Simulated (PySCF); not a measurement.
## NMR shielding calculation of C$_{4}$H$_{8}$B$_{2}$SSi

C$_{4}$H$_{8}$B$_{2}$SSi, computed with GIAO wB97X-D/def2-SVPD NMR shielding, non-relativistic, gas phase (PySCF 2.14.0).

The geometry comes from this level: GFN2-xTB. Figures and captions count atoms from 1; the log counts them from 0 in places.

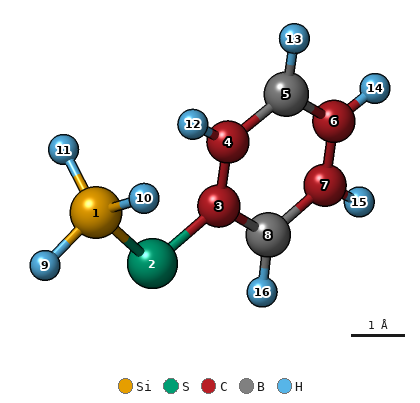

Fig. 1: The structure as given in the input (ball-and-stick view, seen at a tilt; atoms are numbered from 1 in the order of the input). Bond lengths as drawn: B–C 1.54 to 1.57 Å, B–H 1.17 Å, C–C 1.35 Å, C–H 1.09 Å, C–S 1.77 Å, H–Si 1.45 to 1.46 Å and S–Si 2.16 Å.

Input file:
```
{"job": {"kind": "nmr", "xc": "wB97X-D", "basis": "def2-SVPD", "pop": true}, "charge": 0, "multiplicity": 1}
Si     3.248673    -0.216129    -0.180421
S      1.757809     1.331885    -0.414776
C      0.184243     0.582333    -0.135043
C      0.023302    -0.732855     0.130842
B     -1.376914    -1.324803     0.348794
C     -2.605004    -0.367959     0.229800
C     -2.448764     0.943588    -0.032776
B     -1.038665     1.560139    -0.198489
H      4.473107     0.534477    -0.400894
H      3.160639    -0.747557     1.173916
H      3.040063    -1.239908    -1.196824
H      0.902437    -1.372505     0.179519
H     -1.515983    -2.464955     0.585347
H     -3.612075    -0.757086     0.355546
H     -3.331798     1.572480    -0.109891
H     -0.868668     2.707801    -0.346062
```

The first line tells a small driver script what to run in PySCF; the rest is the geometry in Å.

Hardware: 1 CPU thread, shared host.

Run as:
```bash
OMP_NUM_THREADS=1 python <driver script> task.json out
```

Output:
```
coarse grid: 14728 points
cycle   1  E = -894.0096682735  dE =  1.087e+00  |g| = 3.438e-01  |ddm| = 9.684e+00
cycle   2  E = -894.0382650811  dE = -2.860e-02  |g| = 2.366e-01  |ddm| = 2.002e+00
cycle   3  E = -894.0522334482  dE = -1.397e-02  |g| = 5.828e-02  |ddm| = 7.643e-01
cycle   4  E = -894.0530897684  dE = -8.563e-04  |g| = 3.380e-02  |ddm| = 2.355e-01
cycle   5  E = -894.0534313996  dE = -3.416e-04  |g| = 4.068e-03  |ddm| = 1.120e-01
cycle   6  E = -894.0534426000  dE = -1.120e-05  |g| = 2.259e-03  |ddm| = 2.053e-02
cycle   7  E = -894.0534466598  dE = -4.060e-06  |g| = 1.251e-03  |ddm| = 9.359e-03
final grid: 133896 points
cycle   8  E = -894.1598049592  dE = -8.915e-05  |g| = 4.214e-03  |ddm| = 2.488e-01
cycle   9  E = -894.1598082958  dE = -3.337e-06  |g| = 2.854e-03  |ddm| = 3.754e-02
cycle  10  E = -894.1598106094  dE = -2.314e-06  |g| = 7.899e-04  |ddm| = 9.044e-03
cycle  11  E = -894.1598108930  dE = -2.836e-07  |g| = 3.076e-04  |ddm| = 3.168e-03
cycle  12  E = -894.1598109667  dE = -7.379e-08  |g| = 1.503e-04  |ddm| = 1.761e-03
cycle  13  E = -894.1598109928  dE = -2.606e-08  |g| = 7.685e-05  |ddm| = 8.057e-04
cycle  14  E = -894.1598110016  dE = -8.794e-09  |g| = 3.284e-05  |ddm| = 4.334e-04
cycle  15  E = -894.1598110033  dE = -1.721e-09  |g| = 8.042e-06  |ddm| = 2.735e-04
cycle  16  E = -894.1598110034  dE = -7.208e-11  |g| = 2.729e-06  |ddm| = 5.378e-05
```

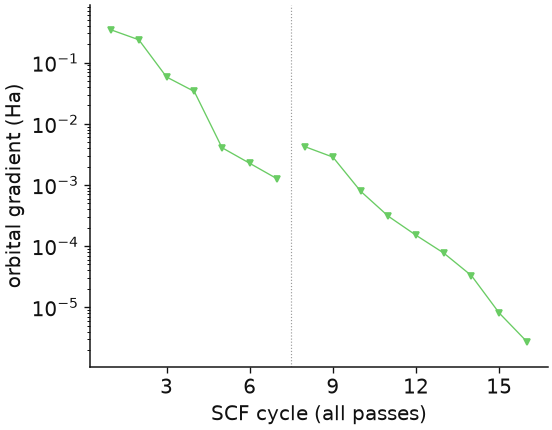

Fig. 2: Convergence of the self-consistent field: orbital gradient against the SCF cycle. The dotted line marks the change from a coarse to the final integration grid. The first 7 cycles use a coarse grid, the final grid takes over at cycle 8, and the field converges after 16 cycles in all.

```
converged SCF energy = -894.1598110034

GIAO shielding tensors (ppm)
atom      isotropic    diamagn.    paramagn.     s11        s22        s33       span
  0 Si     462.917     874.684    -411.766    426.292    468.206    494.254     67.962
  1 S      555.832    1050.369    -494.537    393.061    500.773    773.663    380.602
  2 C       23.273     230.331    -207.058    -83.659    -13.756    167.234    250.893
  3 C       54.446     215.162    -160.716    -53.544     44.811    172.073    225.617
  4 B       57.520     202.120    -144.600     16.219     28.139    128.203    111.984
  5 C       37.880     205.792    -167.912    -85.774     10.893    188.520    274.294
  6 C       45.031     197.217    -152.186    -74.549     23.984    185.658    260.208
  7 B       52.742     216.233    -163.492      3.636     32.832    121.756    118.120
  8 H       27.425      29.650      -2.225     24.023     25.630     32.620      8.597
  9 H       27.149      31.905      -4.756     24.059     24.805     32.583      8.524
 10 H       27.129      31.838      -4.709     24.010     24.758     32.620      8.610
 11 H       24.941      41.941     -17.000     19.648     24.442     30.732     11.085
 12 H       25.926      25.917       0.009     22.520     27.168     28.090      5.570
 13 H       24.150      39.518     -15.368     19.653     25.280     27.518      7.865
 14 H       24.298      39.690     -15.392     20.224     25.134     27.537      7.313
 15 H       25.770      27.005      -1.234     21.180     26.591     29.540      8.360
```

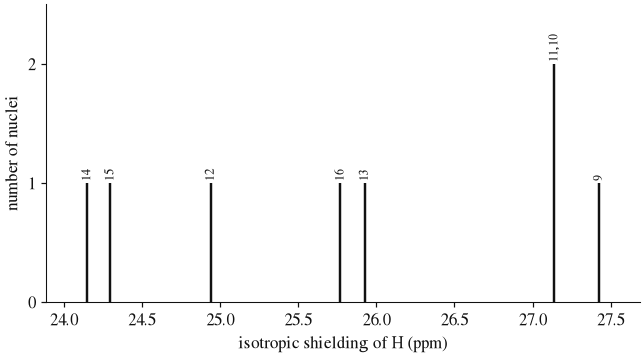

Fig. 3: Isotropic shieldings of the hydrogen nuclei in this fixed geometry, labelled by atom number; shielding grows to the right, so chemical shift grows to the left. The least shielded is H14 (24.2 ppm), the most shielded H9 (27.4 ppm).

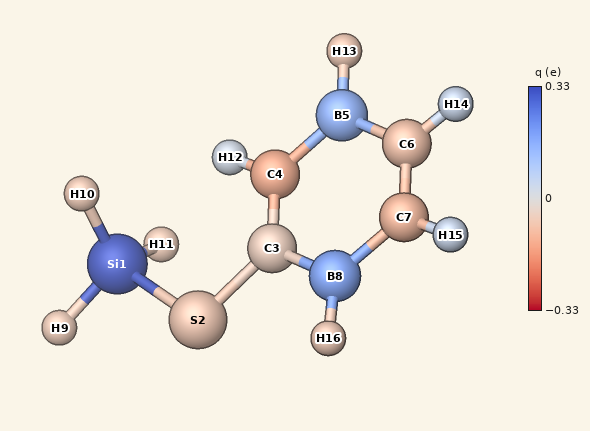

Fig. 4: Hirshfeld charges, as the colour of each atom (ball-and-stick view, seen at an oblique angle; atoms are numbered from 1 in the order of the input). By element: Si +0.31, S −0.07, C −0.13 to −0.05, B +0.15 to +0.17 and H −0.07 to +0.04 e.

Key numbers:

- outcome: converged
- total energy: −894.159811 hartree
- HOMO: −8.50 eV
- LUMO: −1.83 eV
- dipole moment: 0.92 D
- isotropic shielding, Si: 462.9 ppm
- isotropic shielding, S: 555.8 ppm
- isotropic shielding, C: 23.3 to 54.4 ppm
- isotropic shielding, B: 52.7 to 57.5 ppm
- isotropic shielding, H: 24.2 to 27.4 ppm
- wall time: 43 s
- peak memory: 1.1 GiB

Remarks:

Settings chosen away from the usual ones: wB97X-D/def2-SVPD.

Hardware: one thread of Arm Neoverse V2. The machine was shared with other jobs.
